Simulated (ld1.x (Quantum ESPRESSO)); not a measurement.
# Sc: generating and testing an ultrasoft potential

Aim: build the potential from the settings below, then test how well it stands in for the atom: other configurations, scattering, ghost states and the plane-wave cutoff that it needs.

Method: ld1.x (Quantum ESPRESSO) 7.5, PBE, scalar-relativistic.

## Step 1: The design

Typed settings, in words:

| Property | Result |
| --- | --- |
| element | scandium (Sc, Z = 21) |
| type | ultrasoft |
| frozen core | [Ne] |
| valence charge | 11 |
| reference configuration | 3s2 3p6 3d1 4s2 4p0 |
| partial waves | 3s (bound): rcut 1.70, rcutus 2.10 bohr; 4s (bound): rcut 1.70, rcutus 2.10 bohr; 3p (bound): rcut 1.60, rcutus 1.85 bohr; 4p (bound, empty): rcut 1.60, rcutus 1.85 bohr; 3d (bound): rcut 1.35, rcutus 1.70 bohr; 3d channel at 0.6 Ry: rcut 1.35, rcutus 1.70 bohr |
| local potential | all-electron potential smoothed inside 1.85 bohr (lloc = -1) |
| core correction | a·sin(br)/r model core inside 1.50 bohr |
| augmentation charge | built from norm-conserving waves at rcut, not smoothed further |

An earlier all-electron run gives the scale for the radii.

All-electron outer shells of the reference configuration (PBE, scalar-relativistic, ld1.x):

| shell | level (eV) | outermost node (bohr) | outermost maximum (bohr) |
| --- | --- | --- | --- |
| 2s | -474.33 | 0.10 | 0.28 |
| 2p | -388.26 | – | 0.23 |
| 3s | -55.04 | 0.42 | 0.92 |
| 3p | -33.63 | 0.39 | 0.97 |
| 4s | -4.18 | 1.33 | 3.14 |
| 3d | -3.23 | – | 1.10 |
| 4p | -1.47 | 1.49 | 4.03 |

## Step 2: Generation

Input file Sc.in:

```
 &input
   title='Sc', zed=21., rel=1, dft='PBE', iswitch=3,
   config='[Ar] 3d1 4s2 4p0',
   nld=3, rlderiv=2.30, eminld=-6.0, emaxld=5.0, deld=0.02
 /
 &inputp
   pseudotype=3, tm=.true., lloc=-1, rcloc=1.85,
   nlcc=.true., rcore=1.50,
   file_pseudopw='Sc.UPF', file_wfcaegen='ae.wfc', file_wfcncgen='nc.wfc', file_beta='beta', file_chi='chi', file_wfcusgen='us.wfc'
 /
6
3S  1  0   2.00   0.00  1.70  2.10  0.0
4S  2  0   2.00   0.00  1.70  2.10  0.0
3P  2  1   6.00   0.00  1.60  1.85  0.0
4P  3  1   0.00   0.00  1.60  1.85  0.0
3D  3  2   1.00   0.00  1.35  1.70  0.0
3D  3  2   0.00   0.60  1.35  1.70  0.0
 &test
   configts(1)='3s2 3p6 3d1 4s2 4p0'
 /
```

Command:

```sh
ld1.x < Sc.in > Sc.out
```

Output in Sc.out (without the banner and most projector matrices):

```text
     Program LD1 v.7.5
     --------------------------- All-electron run ----------------------------

     Sc
     scalar relativistic calculation

     atomic number is 21.00
     dft =PBE   lsd =0 sic =0 latt =0  beta=0.20 tr2=1.0E-14
     Exchange-correlation= PBE
                           (   1   4   3   4   0   0   0)
     mesh =1173 r(mesh) = 100.03074 a.u. xmin = -7.00 dx = 0.01250
     1 Ry =  13.60569312 eV, c = 137.03599908

     n l     nl                  e(Ry)          e(Ha)          e(eV)
     1 0     1S 1( 2.00)      -323.1935      -161.5967     -4397.2714
     2 0     2S 1( 2.00)       -34.8626       -17.4313      -474.3293
     2 1     2P 1( 6.00)       -28.5366       -14.2683      -388.2602
     3 0     3S 1( 2.00)        -4.0453        -2.0226       -55.0389
     3 1     3P 1( 6.00)        -2.4714        -1.2357       -33.6245
     3 2     3D 1( 1.00)        -0.2376        -0.1188        -3.2333
     4 0     4S 1( 2.00)        -0.3074        -0.1537        -4.1829
     4 1     4P 1( 0.00)        -0.1078        -0.0539        -1.4672

     final scf error:  6.8E-15 reached in  24 iterations

     Etot =   -1528.114898 Ry,    -764.057449 Ha,  -20791.062353 eV

     Ekin =    1539.719939 Ry,     769.859969 Ha,   20948.956985 eV
     Encl =   -3630.004249 Ry,   -1815.002125 Ha,  -49388.723849 eV
     Eh   =     639.917212 Ry,     319.958606 Ha,    8706.517205 eV
     Exc  =     -77.747799 Ry,     -38.873899 Ha,   -1057.812693 eV

     normalization and overlap integrals

     s(1S/1S) =  1.000000  <r> =   0.0730  <r2> =    0.0072  r(max) =   0.0476
     s(2S/2S) =  1.000000  <r> =   0.3435  <r2> =    0.1396  r(max) =   0.2845
     s(2P/2P) =  1.000000  <r> =   0.3077  <r2> =    0.1170  r(max) =   0.2329
     s(3S/3S) =  1.000000  <r> =   1.0748  <r2> =    1.3329  r(max) =   0.9213
     s(3P/3P) =  1.000000  <r> =   1.1685  <r2> =    1.6103  r(max) =   0.9685
     s(3D/3D) =  1.000000  <r> =   1.8688  <r2> =    4.8199  r(max) =   1.0974
     s(4S/4S) =  1.000000  <r> =   3.7207  <r2> =   15.9307  r(max) =   3.1361
     s(4P/4P) =  1.000000  <r> =   5.0669  <r2> =   30.1083  r(max) =   4.0268

     ------------------------ End of All-electron run ------------------------

     --------------------- Generating US pseudopotential ---------------------

      Generating local potential from pseudized AE potential:
      Matching radius rcloc =   1.8500

      Local pseudo, rcloc= 1.832 Estimated cut-off energy=     7.35 Ry

      Computing core charge for nlcc:

       r > 1.50 : true rho core
       r < 1.50 : rho core = a sin(br)/r    a=   0.00  b=   1.96

      Integrated core pseudo-charge :   0.00

      Wfc   3S  rcut= 1.700  Using Troullier-Martins method
      Wfc-us  3S rcutus= 2.076  Estimated cut-off energy=    13.02 Ry

      Wfc   4S  rcut= 1.700  Using Troullier-Martins method
      Wfc-us  4S rcutus= 2.076  Estimated cut-off energy=    26.92 Ry

      Wfc   3P  rcut= 1.617  Using Troullier-Martins method
      Wfc-us  3P rcutus= 1.832  Estimated cut-off energy=    24.90 Ry

      Wfc   4P  rcut= 1.617  Using Troullier-Martins method
      Wfc-us  4P rcutus= 1.832  Estimated cut-off energy=    45.93 Ry

      Wfc   3D  rcut= 1.357  Using Troullier-Martins method
      Wfc-us  3D rcutus= 1.700  Estimated cut-off energy=    39.30 Ry

      Wfc   3D  rcut= 1.357  Using Troullier-Martins method
      Wfc-us  3D rcutus= 1.700  Estimated cut-off energy=    44.21 Ry

       Warning: n=1, l=0 expected 0 nodes, found 1
       Setting wfc to zero for this iteration
       (This warning will only be printed once per wavefunction)

     ------------------- End of pseudopotential generation -------------------

     [... the all-electron block is printed once more ...]


     Computing logarithmic derivative in   2.30884
     Computing logarithmic derivative in   2.30884
     Computing the partial wave expansion
     R is outside the sphere for l=    0 j= 0.00
     R is outside the sphere for l=    0 j= 0.00
     R is outside the sphere for l=    1 j= 0.00
     R is outside the sphere for l=    1 j= 0.00
     R is outside the sphere for l=    2 j= 0.00
     R is outside the sphere for l=    2 j= 0.00

     ---------------------- Testing the pseudopotential ----------------------

     Sc
     scalar relativistic calculation

     atomic number is 21.00   valence charge is 11.00
     dft =PBE   lsd =0 sic =0 latt =0  beta=0.20 tr2=1.0E-14
     mesh =1173 r(mesh) = 100.03074 xmin = -7.00 dx = 0.01250

     n l     nl             e AE (Ry)        e PS (Ry)    De AE-PS (Ry)
     1 0     3S   1( 2.00)       -4.04529       -4.13845        0.09316  !
     2 1     3P   1( 6.00)       -2.47136       -2.55910        0.08774  !
     3 2     3D   1( 1.00)       -0.23765       -0.31209        0.07444  !
     2 0     4S   1( 2.00)       -0.30744       -0.27441       -0.03303  !
     3 1     4P   1( 0.00)       -0.10784       -0.10821        0.00037

     eps = 6.1E-15  iter = 36

     Etot =   -1528.114898 Ry,    -764.057449 Ha,  -20791.062353 eV
     Etotps =   -92.509356 Ry,     -46.254678 Ha,   -1258.653912 eV

     Ekin =      25.132641 Ry,      12.566321 Ha,     341.947003 eV
     Encl =    -177.812906 Ry,     -88.906453 Ha,   -2419.267829 eV
     Ehrt =      71.494129 Ry,      35.747065 Ha,     972.727184 eV
     Ecxc =     -11.680288 Ry,      -5.840144 Ha,    -158.918419 eV
     (Ecc =      -0.000163 Ry,      -0.000082 Ha,      -0.002222 eV)
     Epseu=       0.357067 Ry,       0.178534 Ha,       4.858149 eV

     ---------------------- End of pseudopotential test ----------------------
```

Run time: 2.4 s. Hardware: 1 thread of Neoverse-V1, shared host. (Generation and the later configuration tests together.)

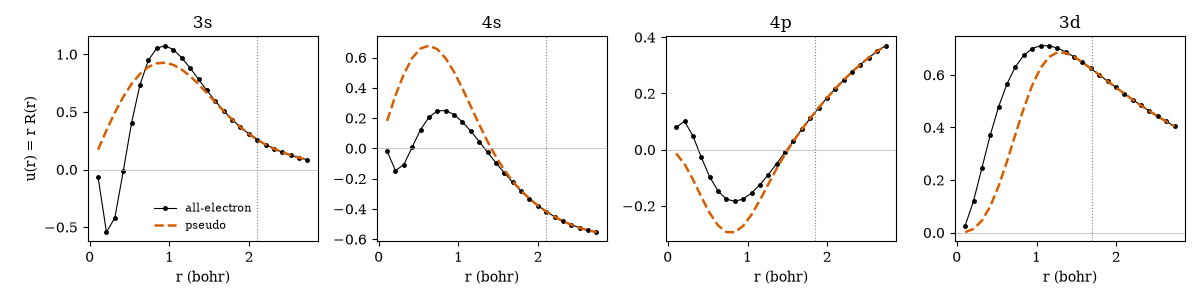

All-electron and pseudo partial waves (3s, 4s, 4p, 3d), with the matching radii dotted. The curves join 26 sampled radii, too few to resolve the innermost nodes.

(Continued in part 2 of 2.)
